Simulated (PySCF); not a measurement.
**C₄H₆OSSi (SMILES O[SiH2]c1cccs1): density, localisation and related maps**

Input

```
{"job": {"kind": "uv", "xc": "B3LYP", "basis": "def2-SVPD", "nstates": 8, "ntriplets": 3}, "charge": 0, "multiplicity": 1}
O     -2.740270     1.143828    -0.444396
Si    -2.017501    -0.271862    -0.123094
C     -0.154115    -0.053547     0.002648
C      0.768062    -0.908117     0.529703
C      2.097992    -0.442723     0.450325
C      2.183463     0.774146    -0.144731
S      0.641747     1.365296    -0.612582
H     -2.409588     1.748342    -1.103526
H     -2.588454    -0.636279     1.165738
H     -2.283459    -1.246752    -1.186290
H      0.493270    -1.851331     0.968359
H      2.949086    -0.986909     0.820222
H      3.055378     1.366395    -0.340104
```

Command:

```sh
OMP_NUM_THREADS=1 python probes_run.py task.json out
```

Geometry: GFN2-xTB.

Method: B3LYP/def2-SVPD, SCF density, gas phase (PySCF 2.14.0).

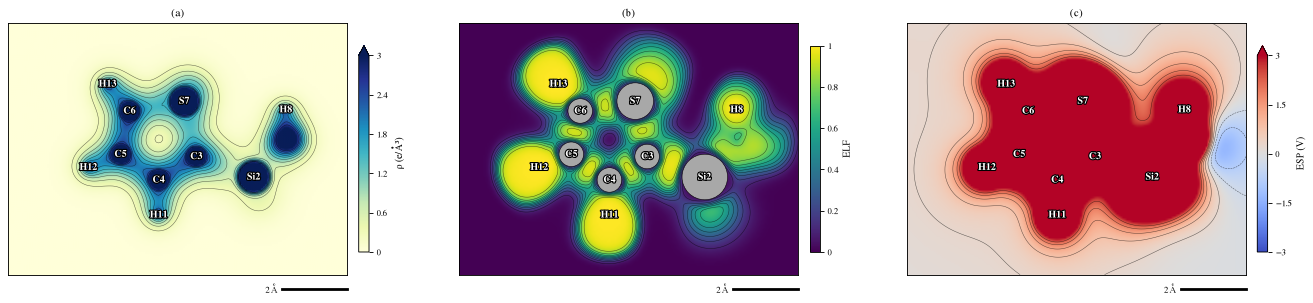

Figure 1. (a) electron density; (b) ELF; (c) molecular electrostatic potential on the plane of atoms C5, C6 and S7. Grey discs cover the atomic cores in the ELF map.

### What do the fields say about this system?

- The plane passes through Si, C, S and H nuclei.
- C–C (1.36 Å): the density is about 2.2 e/Å³ at the midpoint; the ELF peaks at about 0.95 between the atoms: a covalent bond.
- C–S (1.72 Å): ρ at the midpoint is about 1.5 e/Å³; the ELF peaks at about 0.90 between the atoms: a covalent bond.
- C–Si (1.88 Å): ρ is about 0.95 e/Å³ halfway; the ELF peaks at about 0.95 between the atoms (localised, covalent bonding).
- C–C (1.41 Å): the density is about 2 e/Å³ at the midpoint; the ELF peaks at about 0.95 between the atoms: a covalent bond.
- C–H (1.07 Å): the density is about 2 e/Å³ at the midpoint; the ELF climbs to about 1 towards the hydrogen, as it does in any bond to H (a covalent bond by its length).
- The ELF also peaks beside O1 and S7, away from the bonds: lone-pair regions.
- In this plane, outside the dense part of the molecule, the potential is most negative (−1.3 V) near O1, which lies off the plane.

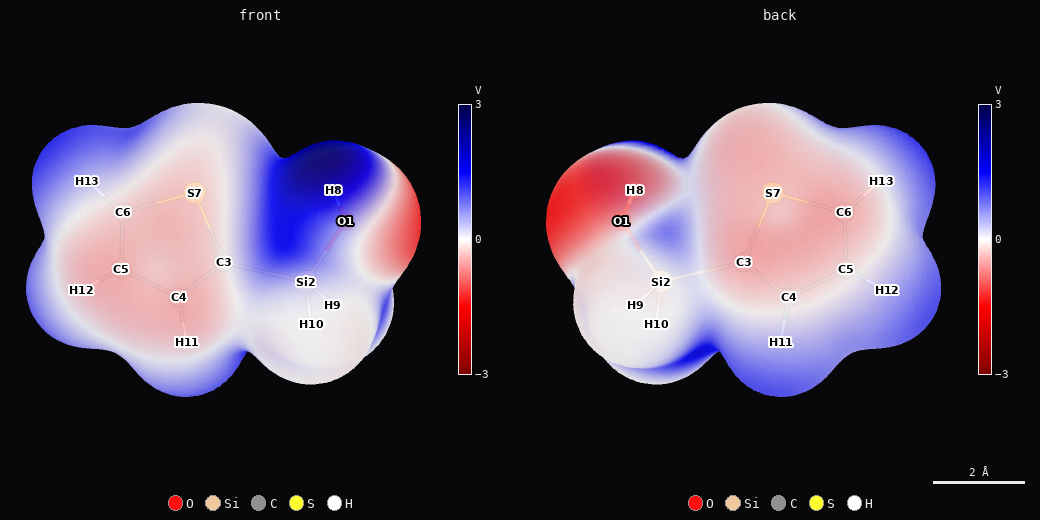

Figure 2. The electrostatic potential painted on the density surface at 0.002 e/bohr³, seen from the front and from behind; the colour scale runs from red (negative) to blue (positive).

### Where is the surface potential most negative and most positive?

The most negative region (about −1.3 V, or −30 kcal/mol for a unit charge) lies over O1, the most positive (about +2.5 V, or +58 kcal/mol for a unit charge) over H8. O1 is a likely acceptor of a hydrogen bond.

### How polar is the molecule by this calculation?

Its dipole moment is 1.64 D.

Run time: the TDDFT B3LYP/def2-SVPD run behind this (13 atoms in its input) took 66 s of wall time on one thread of Arm Neoverse N1, with a peak memory of 0.81 GiB. The host was shared with other jobs.
